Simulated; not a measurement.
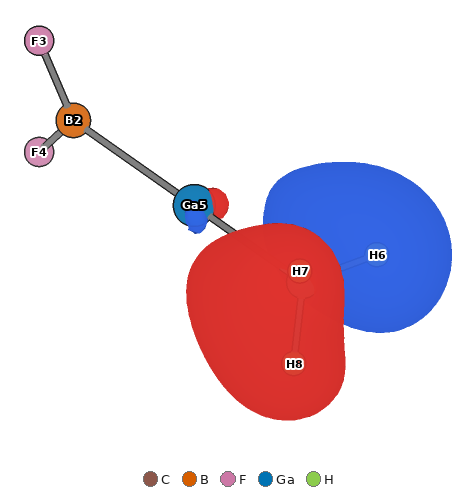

Figure 1: CH3BF2Ga (SMILES [CH3][Ga+][B](F)F) (charge +1). The HOMO−1 at ±0.1 Å⁻³ᐟ² (red and blue are the two phases), seen at an oblique angle.

Geometry: B3LYP-D3(BJ)/def2-SVP.

Computed with isolated molecule in a Gaussian basis; Kohn-Sham density functional theory, functional PBE0.

Input

```
crystal:
  periodic: [false, false, false]
  atoms:
    - {symbol: C, position_ang: [-0.431245, -1.426256, -0.499857]}
    - {symbol: B, position_ang: [2.277439, 1.046059, 1.271556]}
    - {symbol: F, position_ang: [1.887337, 2.238498, 1.597510]}
    - {symbol: F, position_ang: [3.474153, 0.590060, 1.472218]}
    - {symbol: Ga, position_ang: [0.850758, -0.256356, 0.339362]}
    - {symbol: H, position_ang: [-0.916643, -2.047990, 0.270799]}
    - {symbol: H, position_ang: [-1.191545, -0.820079, -1.019744]}
    - {symbol: H, position_ang: [0.087656, -2.074286, -1.225543]}
basis:
  gaussian: {orbitals: def2-TZVPD}
total_charge: 1
hamiltonian: {xc: pbe0}
output: {forces: true, orbitals: {seedname: orbitals}}
```

Command:

```sh
dft run input.yaml --threads 2 --pin off --max-ram 4350MiB --events-out events.jsonl --progress --plain --runs-dir runs
```

Describe this orbital and give its energy.

Answer. It lies mainly on C1 (about 50 %), H6 (about 25 %), H7 (about 10 %), H8 (about 10 %) and Ga5 (about 5 %). Its energy is −16.84 eV.

Run time: the run behind this (8 atoms in its input) needed 8.7 s (wall time) on 2 threads of Arm Neoverse V2. The host was shared with other jobs. The program was a development build.
